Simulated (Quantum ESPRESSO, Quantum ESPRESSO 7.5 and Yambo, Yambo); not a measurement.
**Beyond one shot: PbF2 (1T monolayer)**

How far does self-consistency move the gap of PbF2 (1T monolayer)?

Calculated with Quantum ESPRESSO 7.5 and Yambo 5.3.0; PBE and many-body steps on it, plane waves.

## Step 1: Set-up

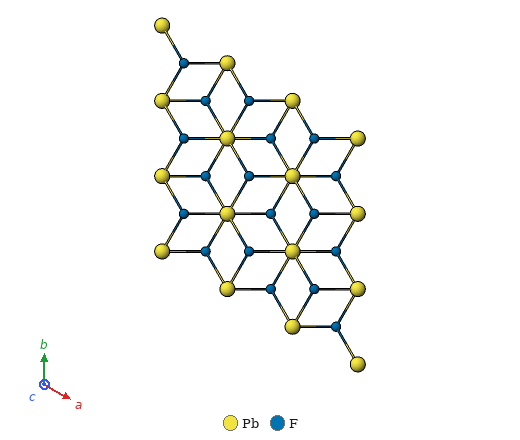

Start, viewed from above; lead yellow, fluorine blue. 3×3×1 cells are drawn. Some periodic images of atoms are drawn too.

The cell holds 3 atoms: 1 Pb and 2 F. Cell: a = 3.702 Å, b = 3.702 Å, c = 14.000 Å, α = 90.0°, β = 90.0°, γ = 120.0°. Vacuum lies along c.

The structure was relaxed with PBE. The runs that relaxed it are not among those shown. Spin-orbit coupling is left out unless a step names it.

## Step 2: Empty states on the mesh, 6×6×1 mesh, 65 bands

This step: Quantum ESPRESSO 7.5; DFT, PBE, plane waves, norm-conserving pseudopotentials.

The sums over transitions need many empty states on a uniform mesh; this step solves for them.

File pw.in:

```
&control
  calculation = 'nscf'
  prefix = 'x'
  outdir = 'o'
  pseudo_dir = 'pseudo'
/
&system
  ibrav = 0
  nat = 3
  ntyp = 2
  ecutwfc = 76.0
  nbnd = 65
  force_symmorphic = .true.
/
&electrons
  conv_thr = 1e-9
  electron_maxstep = 80
  diago_full_acc = .true.
  diago_thr_init = 5e-6
/
ATOMIC_SPECIES
  Pb 207.2 Pb.upf
  F 18.998 F.upf
CELL_PARAMETERS angstrom
  3.7022649033 0.0000000002 0.0000000000
  -1.8511324518 3.2062554577 0.0000000000
  0.0000000000 0.0000000000 14.0000000000
ATOMIC_POSITIONS crystal
  Pb 0.0000000000 0.0000000000 0.5000000000
  F 0.3333333333 0.6666666667 0.5862278825
  F 0.6666666667 0.3333333333 0.4137721175
K_POINTS automatic
  6 6 1 0 0 0
```

The run is started by

```
> OMP_NUM_THREADS=1 mpirun -n 4 pw.x -nk 4 -in pw.in > pw.out
```

What it wrote:

```text
Program PWSCF v.7.5 starts

     This program is part of the open-source Quantum ESPRESSO suite
     for quantum simulation of materials; please cite
         "P. Giannozzi et al., J. Phys.:Condens. Matter 21 395502 (2009);
         "P. Giannozzi et al., J. Phys.:Condens. Matter 29 465901 (2017);
         "P. Giannozzi et al., J. Chem. Phys. 152 154105 (2020);
     in publications or presentations arising from this work. More details at

     Atomic positions and unit cell read from directory:
     o/x.save/

     Message from routine setup:
[...]
24.3614

          k =-0.0000 0.3849 0.0000 ( 12531 PWs)   bands (ev):

[...]
19.8748  20.0850  20.1645  20.6632  21.0730  21.7727  22.2601  23.0527
    23.1923  23.6684  24.2047  24.3850  24.9328  25.0262  25.2900  25.4141
    25.5194

          k = 0.0000-0.5774 0.0000 ( 12578 PWs)   bands (ev):

     [... further k-points ...]

     highest occupied, lowest unoccupied level (ev):    -2.9702    0.5303

     XML data file, pseudopotentials, collected wavefunctions

=------------------------------------------------------------------------------=
   JOB DONE.
=------------------------------------------------------------------------------=
```

Elapsed: 11 s, on 4 MPI ranks of Arm Neoverse V2, shared host; peak memory 0.6 GiB.

This step gave:

* gap: 3.500 eV
* k of the valence top: 0.3333, 0.3333, 0
* k of the conduction bottom: 0, 0, 0
* least direct gap: 4.398 eV
* k points computed: 7
* lowest point of the top converged band, above the valence top: 26.35 eV

On this mesh the gap is 3.500 eV.

The density comes from a self-consistent run that is not shown.

## Step 3: Conversion and set-up

This step: Yambo 5.3.0; conversion and set-up on PBE, plane waves, norm-conserving pseudopotentials.

The states are converted to the many-body program's format and the q mesh is built.

The run is started by

```
> (cd o/x.save; p2y > p2y.log; mv SAVE ../..); yambo > setup.log
```

What it wrote:

```text
 Yambo, version 5.3.0

 [02] CORE Variables Setup
 =========================

  [02.01] Unit cells
  ==================

  Cell kind             :  HCP
  Atoms in the cell     :  Pb  F
  number of Pb atoms    :  1
  number of F  atoms    :  2

  List of atomic masses
  Mass of Pb    :  207.2000
  Mass of F     :  18.99800

  List of atomic coordinates    : [cc]
  Pb1       :   0.00000   0.00000  13.22808  order 1
  F1       : -0.53879E-09   4.0393       15.509      order 2
  F2       :   3.49813   2.01965  10.94682  order 3

[...]
BZ  Q-points                                      :   36

 K/Q-points units:
 rlu = crystal or reduced units; cc = cartesian coordinates; iku = interal k-units

 Q [1]          [rlu]:  0.000000  0.000000  0.000000
 Q [2]          [rlu]:  0.81382E-18  0.16667       0.0000
 Q [3]          [rlu]:  0.16276E-17  0.33333       0.0000
 Q [4]          [rlu]: -0.24415E-17 -0.50000       0.0000
 Q [5]          [rlu]:  0.166667  0.166667  0.000000
 Q [6]          [rlu]:  0.166667  0.333333  0.000000
 Q [7]          [rlu]:  0.333333  0.333333  0.000000

  [03.01] X indexes
  =================

   [03.01.01] Sigma indexes
   ========================

 [06] Game Over & Game summary
```

## Step 4: G0W0

G0W0 replaces the xc potential by the self-energy, built once from these orbitals. Only a window of levels is corrected, while the sums run over the empty bands that the input names.

This step: G0W0 on PBE, plane waves, norm-conserving pseudopotentials.

File gw1.in:

```
HF_and_locXC
gw0
dyson
ppa
em1d
rim_cut
rim_w
RandQpts= 3000000
RandGvec= 100 RL
CUTGeo= "slab z"
RandGvecW= 9 RL
EXXRLvcs= 76 Ry
VXCRLvcs= 304 Ry
Chimod= "HARTREE"
% BndsRnXp
 1 | 65 |
%
NGsBlkXp= 5.5 Ry
% LongDrXp
 1 | 1 | 0 |
%
% GbndRnge
 1 | 65 |
%
DysSolver= "n"
ExtendOut
PPAPntXp= 27.21138 eV
% QPkrange
 1 | 7 | 12 | 23 |
%
```

The run is started by

```
> OMP_NUM_THREADS=1 mpirun -n 4 yambo -F gw1.in -J gw1 -C gw1 > gw1.log
```

What it wrote:

```text
 Yambo, version 5.3.0

 [02] CORE Variables Setup
 =========================

  [... cell, symmetries and grids as in the set-up ...]

  [02.05] Energies & Occupations
  ==============================

  [X] === General ===
  [X] Electronic Temperature                        :  0.000000  0.000000 [eV K]
  [X] Bosonic    Temperature                        :  0.000000  0.000000 [eV K]
  [X] Finite Temperature mode                       : no
  [X] El. density                                   :  0.21663E+24 [cm-3]
  [X] Fermi Level                                   : -2.970215 [eV]

  [X] === Gaps and Widths ===
  [X] Conduction Band Min                           :  3.500473 [eV]
  [X] Valence Band Max                              :  0.000000 [eV]
  [X] Filled Bands                                  :  18
  [X] Empty Bands                                   :   19   65
  [X] Direct Gap                                    :  4.397945 [eV]
  [X] Direct Gap localized at k                     :   4
  [X] Indirect Gap                                  :  3.500473 [eV]
  [X] Indirect Gap between kpts                     :   7   1
  [X] Last valence band width                       :  1.300496 [eV]
  [X] 1st conduction band width                     :  2.053853 [eV]

 [03] Transferred momenta grid and indexing
 ==========================================

 IBZ Q-points                                      :   7
 BZ  Q-points                                      :   36

 K/Q-points units:
 rlu = crystal or reduced units; cc = cartesian coordinates; iku = interal k-units

 Q [1]          [rlu]:  0.000000  0.000000  0.000000
 Q [2]          [rlu]:  0.81382E-18  0.16667       0.0000
 Q [3]          [rlu]:  0.16276E-17  0.33333       0.0000
 Q [4]          [rlu]: -0.24415E-17 -0.50000       0.0000
 Q [5]          [rlu]:  0.166667  0.166667  0.000000
 Q [6]          [rlu]:  0.166667  0.333333  0.000000
 Q [7]          [rlu]:  0.333333  0.333333  0.000000

 [04] Coloumb potential Random Integration (RIM)
 ===============================================

 Performing RIM of v_slab

  [04.01] RIM initialization
  ==========================

  * Diagonal components only detected *

  8 x (sBL volume)        :  0.049152 [a.u.]
  sBZ random points       :  3000000
  Points outside the sBZ  :  24000829
  RL volume               :  0.221182 [a.u.]
  Integrated volume       :  0.221174 [a.u.]

  [04.02] RIM integrals
  =====================

  Gamma point sphere radius             :  0.040582 [a.u.]
  Points outside the sphere             :  2398884
  [Int_sBZ(q=0) 1/q^2]*(Vol_sBZ)^(-1/3) =:  7.470129
                                 should be <:  7.795600

  Summary of Coulomb integrals for non-metallic bands |Q|[au] RIM/Bare

  Q [1] 0.100000E-4 0.958249 * Q [2] 0.172835 0.989813
  Q [5] 0.299359 1.022312 * Q [3] 0.345670 1.022128
  Q [6] 0.457278 1.017295 * Q [4] 0.518505 1.014372
  Q [7] 0.598718 1.011315
  Non-periodic chartesian directions : none
  Optical renormalization            :  26.45617 [au]
  Polarizability dimension           : length

 [05] Coloumb potential CutOffslab
 =================================

 Cut directionsZ
 Slab Cutoff:Z
 Symmetry test passed : yes

 [06] Dipoles
 ============

  [06.01] Setup: observables and procedures
  =========================================

  [WARNING] [x,Vnl] slows the Dipoles computation. To neglect it rename the ns.kb_pp file

 [07] Dynamic Dielectric Matrix (PPA)
 ====================================

 [WR./gw1//ndb.pp]---------------------------------------------------------------
  Brillouin Zone Q/K grids (IBZ/BZ)                :    7   36    7   36
  RL vectors                                       :  15277 [WF]
  Coulomb cutoff potential                         : slab z
  Electronic Temperature                           :  0.000000 [K]
  Bosonic    Temperature                           :  0.000000 [K]
  PPA    diel. fun.  energies                      : Perdew, Burke & Ernzerhof(X)+Perdew, Burke & Ernzerhof(C)
[...]
<13|nlXC|13> = -29.08419 -0.55430E-18 <13|lXC|13> = -21.55564  0.000000
 <14|nlXC|14> = -29.08419 -0.72308E-17 <14|lXC|14> = -21.55565  0.000000
 <15|nlXC|15> = -29.56406  0.14041E-17 <15|lXC|15> = -22.17764 -0.56645E-15
 <16|nlXC|16> = -29.56407  0.36337E-17 <16|lXC|16> = -22.17763  0.18882E-15
 <17|nlXC|17> = -29.20406  0.52766E-17 <17|lXC|17> = -21.53880 -0.18882E-15
[...]
Corrections @ K [2] :  [eV]
[...]
Corrections @ K [3] :  [eV]
[...]
Corrections @ K [4] :  [eV]
[...]
Corrections @ K [5] :  [eV]
[...]
Corrections @ K [6] :  [eV]
[...]
Corrections @ K [7] :  [eV]
[...]
<21|nlXC|21> = -8.257055  0.75322E-19 <21|lXC|21> = -12.68760 -0.94408E-16
 <22|nlXC|22> = -1.784807  0.31892E-19 <22|lXC|22> = -4.830113  0.000000
 <23|nlXC|23> = -1.784764 -0.67918E-19 <23|lXC|23> = -4.830048  0.47204E-16

  [08.01] Hartree-Fock occupations report
  =======================================

  [Hartree-Fock] === General ===
  [Hartree-Fock] Electronic Temperature             :  0.000000  0.000000 [eV K]
  [Hartree-Fock] Bosonic    Temperature             :  0.000000  0.000000 [eV K]
  [Hartree-Fock] Finite Temperature mode            : no
  [Hartree-Fock] El. density                        :  0.21663E+24 [cm-3]
  [Hartree-Fock] Fermi Level                        : -2.970215 [eV]

  [Hartree-Fock] === Gaps and Widths ===
  [Hartree-Fock] Conduction Band Min                :  7.234576 [eV]
  [Hartree-Fock] Valence Band Max                   : -4.649525 [eV]
  [Hartree-Fock] Filled Bands                       :  18
  [Hartree-Fock] Empty Bands                        :   19   65
  [Hartree-Fock] Direct Gap                         :  12.75523 [eV]
  [Hartree-Fock] Direct Gap localized at k          :   4
  [Hartree-Fock] Indirect Gap                       :  11.88410 [eV]
  [Hartree-Fock] Indirect Gap between kpts          :   7   1
  [Hartree-Fock] Last valence band width            :  2.600355 [eV]
  [Hartree-Fock] 1st conduction band width          :  2.390855 [eV]

 [09] Dyson equation: Newton solver
 ==================================

  [09.01] RIM-W interpolation
  ===========================

  [WARNING] RIM-W works only for 2D semiconductors with slab cutoff
  Found compatible q grid: 2D
  q_min[ 1 ]:  0.16667      0.22277E-11   0.0000     [rlu]
   0.166667  0.083333  0.000000 [iku]
  q_min[ 2 ]:  0.27858E-11  0.16667       0.0000     [rlu]
  -0.76105E-11  0.16667       0.0000     [iku]
  G-vectors :   9
  G-vectors loaded:   61
  Number of interpolated frequencies:  2

  Evaluating coefficients q = 0
  Evaluating coefficients q = 0

  [09.02] RIM-W integrals
  =======================

  8 x (sBL volume)        :  0.049152 [a.u.]
  sBZ random points       :  3000000
  Points outside the sBZ  :  24000829
  RL volume               :  0.221182 [a.u.]
  Integrated volume       :  0.221174 [a.u.]

  [09.03] RIM integrals
  =====================

  Comparison between head Wc = W - v averages: < Wc > [au] RIM-W/RIM

   < -Wc [Q = 1] > 0.134248E-1 0.699344E-5 * < -Wc [Q = 2] > 0.003298 0.003164
   < -Wc [Q = 3] > 0.656397E-3 0.645307E-3 * < -Wc [Q = 4] > 0.223461E-3 0.221208E-3
   < -Wc [Q = 5] > 0.943081E-3 0.924649E-3 * < -Wc [Q = 6] > 0.316076E-3 0.312691E-3
   < -Wc [Q = 7] > 0.148369E-3 0.147348E-3

  Comparison between head Wc = W - v averages: < Wc > [au] RIM-W/RIM

   < -Wc [G = 1,G`=0] > 0.134248E-1 0.699344E-5 * < -Wc [G = 2,G`=0] >-0.001338 0.000000
   < -Wc [G = 3,G`=0] >-0.001337 0.000000 * < -Wc [G = 4,G`=0] > 0.699226E-4  0.00000
   < -Wc [G = 5,G`=0] > 0.698991E-4  0.00000 * < -Wc [G = 6,G`=0] > 0.348822E-5  0.00000
   < -Wc [G = 7,G`=0] > 0.351537E-5  0.00000 * < -Wc [G = 8,G`=0] >-0.894325E-5  0.00000
   < -Wc [G = 9,G`=0] >-0.894518E-5  0.00000

 [10] G0W0 (W PPA)
 =================

 [  GW  ] Bands range     :    1   65
 [GW/PPA] G damping       :  0.100000 [eV]

 QP @ state[ 1 ] K range:   1   7
 QP @ state[ 1 ] b range:  12  23

  Sc/G bands                                       :    1   65
  Sc/G damping                                     :  0.100000 ev
  Sc bands terminator                              : no
  Sx RL components                                 :  12589

  QP @ state[ 1 ] K range                          :   1   7
  QP @ state[ 1 ] b range                          :  12  23
  GF energies kind                                 : Perdew, Burke & Ernzerhof(X)+Perdew, Burke & Ernzerhof(C)
  GF WF`s kind                                     : Perdew, Burke & Ernzerhof(X)+Perdew, Burke & Ernzerhof(C)
  Xs energies kind                                 : Perdew, Burke & Ernzerhof(X)+Perdew, Burke & Ernzerhof(C)
  Xs WF`s kind                                     : Perdew, Burke & Ernzerhof(X)+Perdew, Burke & Ernzerhof(C)

 [14] Game Over & Game summary
```

Numbers from this step:

```
G0W0 gap on the mesh                         : 6.214 eV
starting gap on the mesh                     : 3.500 eV
k of the valence top                         : 0.3333, 0.3333, 0
k of the conduction bottom                   : 0, 0, 0
least direct G0W0 gap on the computed points : 7.376 eV
Z at the valence top                         : 0.8021
Z at the conduction bottom                   : 0.8745
```

The gap on the mesh goes from 3.50 eV to 6.21 eV, a correction of +2.71 eV.

## Step 5: evGW0, cycle 1

This step: evGW0 on PBE, plane waves, norm-conserving pseudopotentials.

gw2.in, as its differences from gw1.in of step 4:

```diff
@@ -30 +30,2 @@
 %
+GfnQPdb= "E < ./gw1/ndb.QP"
```

The run is started by

```
> OMP_NUM_THREADS=1 mpirun -n 4 yambo -F gw2.in -J gw2,gw1_W -C gw2 > gw2.log
```

What it wrote:

```text
 Yambo, version 5.3.0

 [02] CORE Variables Setup
 =========================

  [... cell, symmetries and grids as in the set-up ...]

  [02.05] Energies & Occupations
  ==============================

  [X] === General ===
  [X] Electronic Temperature                        :  0.000000  0.000000 [eV K]
  [X] Bosonic    Temperature                        :  0.000000  0.000000 [eV K]
  [X] Finite Temperature mode                       : no
  [X] El. density                                   :  0.21663E+24 [cm-3]
  [X] Fermi Level                                   : -2.970215 [eV]

  [X] === Gaps and Widths ===
  [X] Conduction Band Min                           :  3.500473 [eV]
  [X] Valence Band Max                              :  0.000000 [eV]
  [X] Filled Bands                                  :  18
  [X] Empty Bands                                   :   19   65
  [X] Direct Gap                                    :  4.397945 [eV]
  [X] Direct Gap localized at k                     :   4
  [X] Indirect Gap                                  :  3.500473 [eV]
  [X] Indirect Gap between kpts                     :   7   1
  [X] Last valence band width                       :  1.300496 [eV]
  [X] 1st conduction band width                     :  2.053853 [eV]

 [03] Transferred momenta grid and indexing
 ==========================================

 IBZ Q-points                                      :   7
 BZ  Q-points                                      :   36

 K/Q-points units:
 rlu = crystal or reduced units; cc = cartesian coordinates; iku = interal k-units

 Q [1]          [rlu]:  0.000000  0.000000  0.000000
 Q [2]          [rlu]:  0.81382E-18  0.16667       0.0000
 Q [3]          [rlu]:  0.16276E-17  0.33333       0.0000
[...]
[G+QP] Indirect Gap                               :  6.214386 [eV]
  [G+QP] Indirect Gap between kpts                  :   7   1
  [G+QP] Last valence band width                    :  1.702951 [eV]
  [G+QP] 1st conduction band width                  :  2.515663 [eV]

  [coarse-grid] Minimum Bare Gap        [ev]:  3.500473
  [coarse-grid] Minimum Gap Correction  [ev]:  2.713913

  Eqp @ K [1]
  -150.1382  -86.7351  -86.7107  -86.7107  -23.3991  -23.0948  -16.5695  -16.5695
  -16.54681 -16.44125 -16.44125  -7.29163  -3.13629  -3.13466  -2.81879  -2.81944
   -2.83373  -1.70295   6.21439   8.49356   9.41387  11.92206  11.91912  11.00782
[...]
Eqp @ K [2]
[...]
Eqp @ K [3]
[...]
Eqp @ K [4]
[...]
Eqp @ K [5]
[...]
Eqp @ K [6]
[...]
Eqp @ K [7]
[...]
13.86411  13.86411  14.20407  14.66836  14.94866  14.94866  15.54125  15.54125
   16.90289  17.30208  17.49745  17.49745  18.17166  18.17166  18.94182  20.56995

 [08] Dipoles
 ============

  [08.01] Setup: observables and procedures
  =========================================

 [09] Dynamic Dielectric Matrix (PPA)
 ====================================

  Sc/G bands                                       :    1   65
  Sc/G damping                                     :  0.100000 ev
  Sc bands terminator                              : no
  Sx RL components                                 :  12589

  QP @ state[ 1 ] K range                          :   1   7
  QP @ state[ 1 ] b range                          :  12  23
  GF energies kind                                 : Perdew, Burke & Ernzerhof(X)+Perdew, Burke & Ernzerhof(C)+ E < ./gw1/ndb.QP + @E Fit
  GF WF`s kind                                     : Perdew, Burke & Ernzerhof(X)+Perdew, Burke & Ernzerhof(C)
  Xs energies kind                                 : Perdew, Burke & Ernzerhof(X)+Perdew, Burke & Ernzerhof(C)
  Xs WF`s kind                                     : Perdew, Burke & Ernzerhof(X)+Perdew, Burke & Ernzerhof(C)

 [16] Game Over & Game summary
```

This step gave:

- quasiparticle gap on the mesh: 6.482 eV
- gap of the density functional on the mesh: 3.500 eV
- k of the valence top: 0.3333, 0.3333, 0
- k of the conduction bottom: 0, 0, 0
- least direct quasiparticle gap on the computed points: 7.672 eV
- Z at the valence top: 0.8096
- Z at the conduction bottom: 0.8977

Against G0W0 in Yambo (6×6×1 mesh, 65 bands, screening to 74.8 eV, Godby-Needs plasmon pole), the gap moves by +0.268 eV.

The program's own table gives 6.760 eV, which is too large where the input levels are shifted: this version takes Σc at the unshifted level E₀, yet steps from the shifted one. The value above is the Newton step from E₀, E₀ + Z(Σc + Σx − Vxc), rebuilt from the printed columns.

## Step 6: evGW0, cycle 2

The corrected levels of the last cycle go back in.

gw3.in, as its differences from gw2.in of step 5:

```diff
@@ -30,2 +30,2 @@
 %
-GfnQPdb= "E < ./gw1/ndb.QP"
+GfnQPdb= "E < ./gw2_fix/ndb.QP"
```

The run is started by

```
> OMP_NUM_THREADS=1 mpirun -n 4 yambo -F gw3.in -J gw3,gw1_W -C gw3 > gw3.log
```

What it wrote:

```text
 Yambo, version 5.3.0

 [02] CORE Variables Setup
 =========================

  [... cell, symmetries and grids as in the set-up ...]

  [02.05] Energies & Occupations
  ==============================

  [X] === General ===
  [X] Electronic Temperature                        :  0.000000  0.000000 [eV K]
  [X] Bosonic    Temperature                        :  0.000000  0.000000 [eV K]
  [X] Finite Temperature mode                       : no
  [X] El. density                                   :  0.21663E+24 [cm-3]
[...]
Sx RL components                                 :  12589

  QP @ state[ 1 ] K range                          :   1   7
  QP @ state[ 1 ] b range                          :  12  23
  GF energies kind                                 : Perdew, Burke & Ernzerhof(X)+Perdew, Burke & Ernzerhof(C)+ E < ./gw1/ndb.QP + @E Fit+ E < ./gw2_fix/
  GF WF`s kind                                     : Perdew, Burke & Ernzerhof(X)+Perdew, Burke & Ernzerhof(C)
  Xs energies kind                                 : Perdew, Burke & Ernzerhof(X)+Perdew, Burke & Ernzerhof(C)
  Xs WF`s kind                                     : Perdew, Burke & Ernzerhof(X)+Perdew, Burke & Ernzerhof(C)

 [16] Game Over & Game summary
```

Hardware: 4 MPI ranks.

Numbers from this step:

```yaml
quasiparticle_gap_on_the_mesh: 6.509 eV
gap_of_the_density_functional_on_the_mesh: 3.500 eV
k_of_the_valence_top: 0.3333, 0.3333, 0
k_of_the_conduction_bottom: 0, 0, 0
least_direct_quasiparticle_gap_on_the_computed_points: 7.701 eV
```

Against the cycle before, the gap moves by +0.027 eV.

The program's own table gives 6.809 eV, which is too large where the input levels are shifted: this version takes Σc at the unshifted level E₀, yet steps from the shifted one. The value above is the Newton step from E₀, E₀ + Z(Σc + Σx − Vxc), rebuilt from the printed columns.

[end of part 1 of 2]

[Paths, hosts, dates, memory and timing lines, banners, echoed tables and standing remarks are left out of the program output.]

[Logs are printed without paths, hosts, clocks, repeated set-up lines and the standing remarks that a program may print on its own settings, such as how far it seeks lower states.]

[Runs of the session that timed out or met a known fault of the program may be left out.]

[Hosts, paths, dates, database ids (printed as entryN), source tags and the programs' standing remarks are cut or masked in the printed files.]
